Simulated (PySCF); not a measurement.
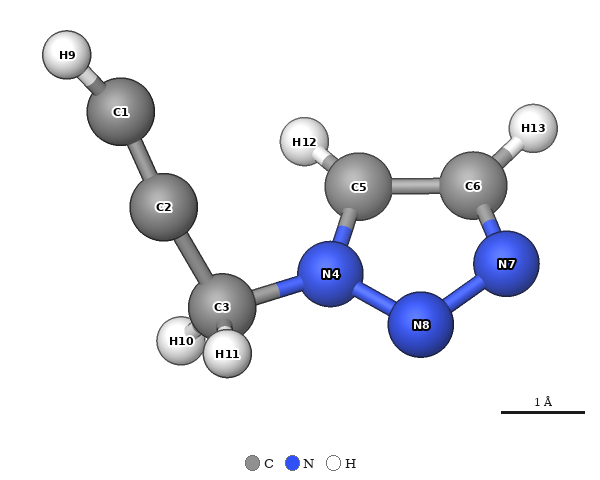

**Figure 1.** The structure (ball-and-stick view, seen at a tilt; atoms are numbered from 1 in the order of the input). Bond lengths as drawn: C–C 1.27 to 1.49 Å, C–H 1.04 to 1.13 Å, C–N 1.32 to 1.44 Å and N–N 1.32 to 1.34 Å.

## Excited-state calculation, with input and output: C₅H₅N₃

The run: excited-state calculation of C₅H₅N₃, SMILES C#CCn1ccnn1. Method and program: TDDFT PBE0/def2-SVPD, vertical, gas phase, core orbitals frozen in the response (PySCF 2.14.0).

The geometry comes from this level: GFN2-xTB, normal-mode sample at 300 K. It belongs to a series of runs on one base structure; here: normal-mode sample 2 at 300 K.

## What the program printed
```
coarse grid: 11720 points
cycle   1  E = -356.8807342290  dE =  1.379e+00  |g| = 4.863e-01  |ddm| = 6.141e+00
cycle   2  E = -356.7341155857  dE =  1.466e-01  |g| = 9.435e-01  |ddm| = 2.482e+00
cycle   3  E = -356.9334370509  dE = -1.993e-01  |g| = 1.542e-01  |ddm| = 1.617e+00
cycle   4  E = -356.9370291699  dE = -3.592e-03  |g| = 1.015e-01  |ddm| = 3.193e-01
cycle   5  E = -356.9394206992  dE = -2.392e-03  |g| = 2.794e-02  |ddm| = 1.282e-01
cycle   6  E = -356.9395940050  dE = -1.733e-04  |g| = 9.123e-03  |ddm| = 5.849e-02
cycle   7  E = -356.9396115104  dE = -1.751e-05  |g| = 2.374e-03  |ddm| = 1.582e-02
cycle   8  E = -356.9396126937  dE = -1.183e-06  |g| = 6.878e-04  |ddm| = 4.974e-03
final grid: 115880 points
cycle   9  E = -356.9836388452  dE = -2.967e-05  |g| = 5.335e-03  |ddm| = 1.034e-01
cycle  10  E = -356.9836379326  dE =  9.126e-07  |g| = 5.824e-03  |ddm| = 2.509e-02
cycle  11  E = -356.9836452257  dE = -7.293e-06  |g| = 2.442e-03  |ddm| = 1.115e-02
cycle  12  E = -356.9836466669  dE = -1.441e-06  |g| = 4.110e-04  |ddm| = 3.085e-03
cycle  13  E = -356.9836467033  dE = -3.641e-08  |g| = 1.537e-04  |ddm| = 6.805e-04
cycle  14  E = -356.9836467080  dE = -4.689e-09  |g| = 4.655e-05  |ddm| = 2.331e-04
cycle  15  E = -356.9836467084  dE = -4.092e-10  |g| = 2.305e-05  |ddm| = 1.128e-04
```

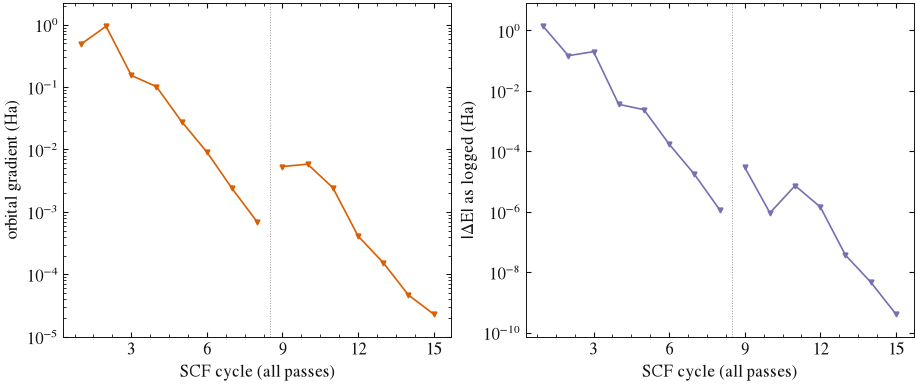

**Figure 2.** Convergence of the self-consistent field: orbital gradient and size of the energy change against the SCF cycle. The dotted line marks the change from a coarse to the final integration grid. The first 8 cycles use a coarse grid, the final grid takes over at cycle 9, and the field converges after 15 cycles in all.

```
converged SCF energy = -356.9836467084

Static polarisability (au): isotropic 75.629, principal 55.330 77.463 94.094

Singlet excitations
state   eV       nm        f      main configurations
  1   5.3166    233.2   0.00267   H-3->L 0.49, H-1->L 0.15, H-2->L 0.14
  2   5.3788    230.5   0.00852   H-1->L 0.42, H->L 0.28, H-1->L+1 0.15
  3   5.6741    218.5   0.00318   H->L 0.57, H-1->L 0.16, H-2->L 0.10
  4   5.9323    209.0   0.01907   H-2->L 0.39, H-3->L+1 0.16, H->L 0.09
  5   6.1138    202.8   0.01488   H->L+1 0.41, H-2->L+1 0.16, H-2->L+2 0.13

Triplet excitations (Tamm-Dancoff, eV): 4.0230 4.1079
```

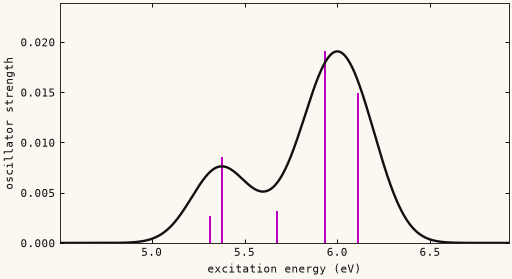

**Figure 3.** Computed excitations as sticks (degenerate states added up, dark ones marked on the axis), with a Gaussian envelope of 0.35 eV full width at half maximum, scaled to the tallest. Of the 5 states the lowest lies at 5.32 eV (f = 0.003); the strongest line is at 5.93 eV, or 209 nm (f = 0.019).

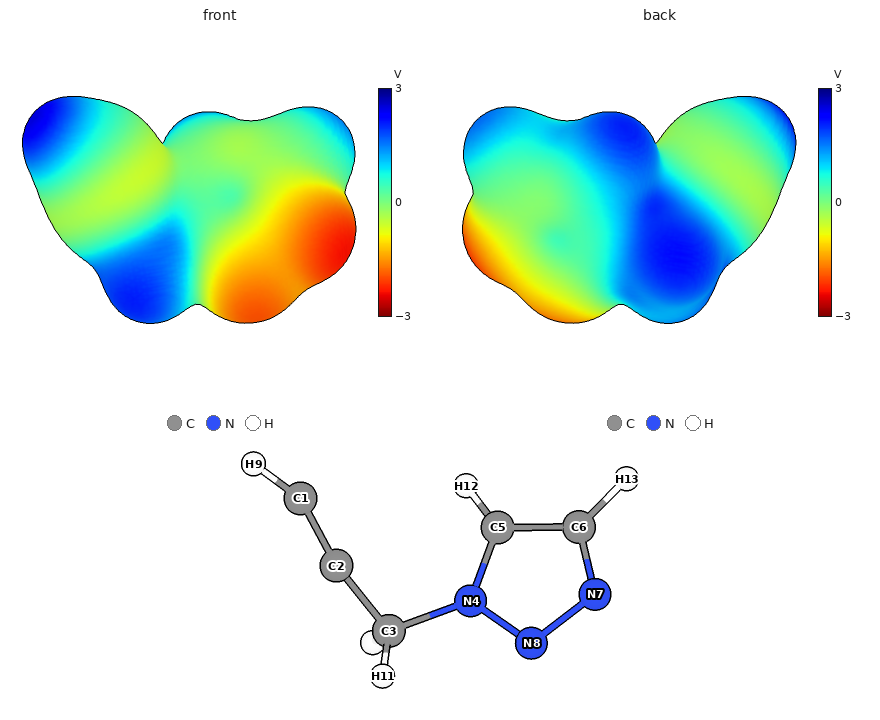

**Figure 4.** The molecular electrostatic potential painted on the density surface at 0.004 e/bohr³, seen at a tilt and from behind; red is negative and blue positive. The bare structure is drawn below in the same view. A positive charge is drawn to the negative regions and a negative charge to the positive ones. Its dipole moment is 4.38 D.

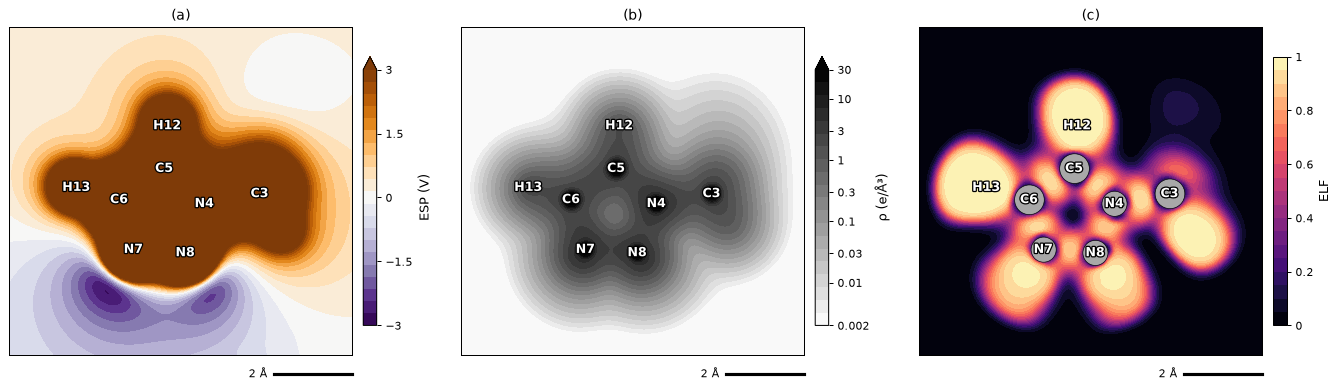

**Figure 5.** (a) electrostatic potential; (b) electron density; (c) electron localisation function on the plane of atoms C5, C6 and H13. Grey discs, where drawn, cover atomic cores. Atoms in the plane: C, N and H. C–N (1.32 Å): ρ at the midpoint is about 2.6 e/Å³; the ELF peaks at about 0.95 between the atoms (a shared electron pair). N–N (1.32 Å): ρ is about 2.7 e/Å³ halfway; the ELF peaks at about 0.90 between the atoms (localised, shared-pair bonding).

The run was set up as follows.

## Input
```
{"job": {"kind": "uv", "xc": "PBE0", "basis": "def2-SVPD", "nstates": 5, "ntriplets": 2}, "charge": 0, "multiplicity": 1}
C     -2.271150     1.222745    -0.894487
C     -1.842391     0.316268    -0.107369
C     -1.094943    -0.814992     0.500214
N      0.300432    -0.483919     0.438521
C      0.993484     0.023083    -0.607193
C      2.250584     0.298350    -0.077199
N      2.230660     0.040226     1.214673
N      1.084168    -0.547395     1.523020
H     -2.995128     1.915333    -1.203360
H     -1.235743    -1.720115    -0.103978
H     -1.423851    -0.779821     1.490287
H      0.699159    -0.023670    -1.669951
H      3.169106     0.711362    -0.587058
```

The first line tells a small driver script what to run in PySCF; the rest is the geometry in Å.

Launch command:
```bash
OMP_NUM_THREADS=1 python <driver script> task.json out
```

## Key numbers

- outcome: converged
- total energy: −356.983647 hartree
- HOMO: −7.54 eV
- LUMO: −0.99 eV
- dipole moment: 4.38 D
- mean polarisability: 75.63 a.u.
- lowest singlet excitation: 5.32 eV
- hardware: 1 CPU thread, shared host
- wall time: 25 s
- peak memory: 0.83 GiB

Hardware: one thread of Arm Neoverse V2. The machine was shared with other jobs.
